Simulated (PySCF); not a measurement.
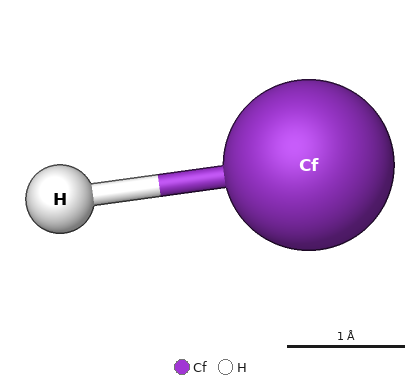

A diatomic species, drawn at its HF/cc-pVDZ-DK/X2C (UHF) bond length. Charge 0, sextet. Singly occupied orbitals: π↑↑ σ↑ δ↑ φ↑. Program: PySCF 2.14.0; spin-free X2C-1e, Gaussian nucleus.

Give the equilibrium distance, the harmonic wavenumber and the dissociation energy to ground-configuration atoms with HF/cc-pVDZ-DK/X2C (UHF); LC-wPBE/cc-pVDZ-DK/X2C (UKS); MP2/cc-pVDZ-DK/X2C (UHF); PBE0/cc-pVDZ-DK/X2C (UKS); SCS-MP2/cc-pVDZ-DK/X2C (UHF); r2SCAN/cc-pVDZ-DK/X2C (UKS); r2SCAN0/cc-pVDZ-DK/X2C (UKS).

The species is CfH.

```json
{"level": "HF/cc-pVDZ-DK/X2C (UHF)", "r_e (Å)": "2.158", "ω_e (cm⁻¹)": "1197", "D_e (eV)": "1.03"}
{"level": "LC-wPBE/cc-pVDZ-DK/X2C (UKS)", "r_e (Å)": "2.063", "ω_e (cm⁻¹)": "1256", "D_e (eV)": "1.63"}
{"level": "MP2/cc-pVDZ-DK/X2C (UHF)", "r_e (Å)": "2.012", "ω_e (cm⁻¹)": "1221", "D_e (eV)": "0.98"}
{"level": "PBE0/cc-pVDZ-DK/X2C (UKS)", "r_e (Å)": "2.053", "ω_e (cm⁻¹)": "1221", "D_e (eV)": "1.51"}
{"level": "SCS-MP2/cc-pVDZ-DK/X2C (UHF)", "r_e (Å)": "2.043", "ω_e (cm⁻¹)": "1214", "D_e (eV)": "1.02"}
{"level": "r2SCAN/cc-pVDZ-DK/X2C (UKS)", "r_e (Å)": "2.042", "ω_e (cm⁻¹)": "1251", "D_e (eV)": "1.78"}
{"level": "r2SCAN0/cc-pVDZ-DK/X2C (UKS)", "r_e (Å)": "2.057", "ω_e (cm⁻¹)": "1236", "D_e (eV)": "1.67"}
```
